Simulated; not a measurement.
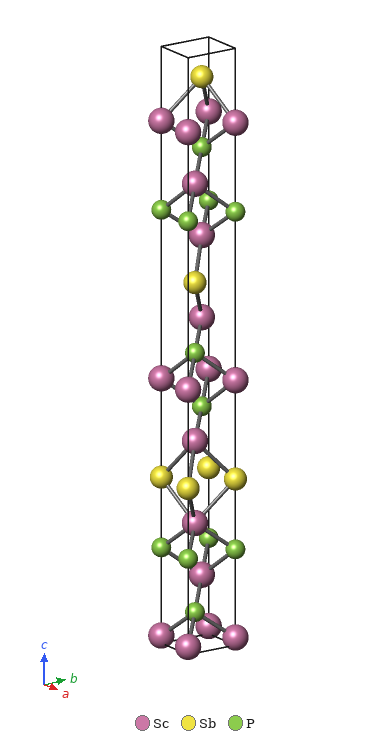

This ball-and-stick model is shown slightly off an axis. Atoms at the boundary of the conventional unit cell (the box) are drawn once for each face, edge or corner they touch. Cell: a = 3.77 Å, b = 3.77 Å, c = 30.40 Å, α = 90.00°, β = 90.00°, γ = 120.00°.

The model was built from a structure type filled with these elements by a generator (whether the compound takes this form wasn't checked). Earlier steps of the study, as a rule a relaxation of our own, may have changed the cell and positions, so they can lie some per cent off the listed ones. It went into a calculation with the program.

### Summary of the structure:

The stoichiometry is Sc3SbP2. Space group: R3m (No. 160). Lattice: rhombohedral (trigonal R). The cell has 18 atoms, namely 9 Sc, 3 Sb, 6 P. Each Sb has six Sc in a distorted trigonal prismatic arrangement at about 3.0 Å. Each P atom is coordinated by six Sc in an octahedral arrangement at about 2.6 to 2.7 Å. Sc takes three kinds of site: 3a with three Sb and three P in a distorted trigonal prismatic arrangement (about 3.0 Å to Sb, 2.6 Å to P); 3a with six P in an octahedral arrangement at about 2.7 Å; 3a with three P and three Sb in a distorted octahedral arrangement (about 2.6 Å to P, 3.0 Å to Sb). The bonds build a three-dimensional framework.

The calculation used DFT PBE, scalar-relativistic, plane waves, PAW, with a cutoff energy of 420 eV, k-points about 0.16 Å⁻¹ apart, Gaussian smearing of 0.1 eV, no spin polarisation.

### How large a gap does the method give, if there is one?

A metal: bands cross the Fermi level.

### State the Bader charges by element.

Sc +1.51 to +1.60 e; Sb -1.19 e; P -1.72 e.

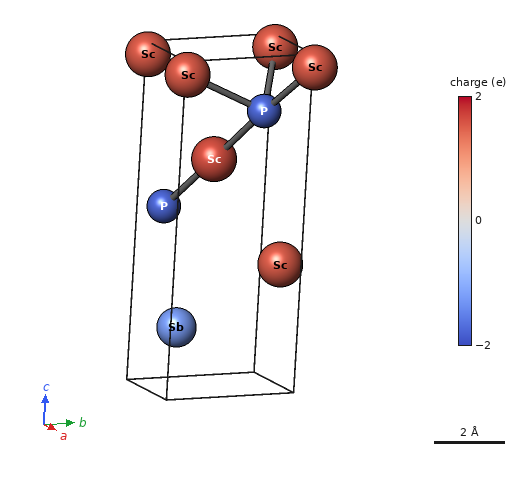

The atoms coloured by those charges. The run's cell of 6 atoms is drawn in a reduced setting, so axes and origin can differ from the first picture.

### Does the calculation find this structure at rest?

Yes. All forces vanish to within 0.01 eV/Å. The pressure is 0.0 GPa, close to zero.

Cost: a run of the PBE single point behind this (6 atoms in its input) took 81 s (wall time) on 4 threads of Arm Neoverse V2, with a peak memory of 1.4 GiB. Launch command: `dft run input.yaml --threads 4 --pin off --max-ram 8192MiB --backend cpu --events-out ev --progress --plain --runs-dir out`. The host was shared with other jobs. The program was a development build.
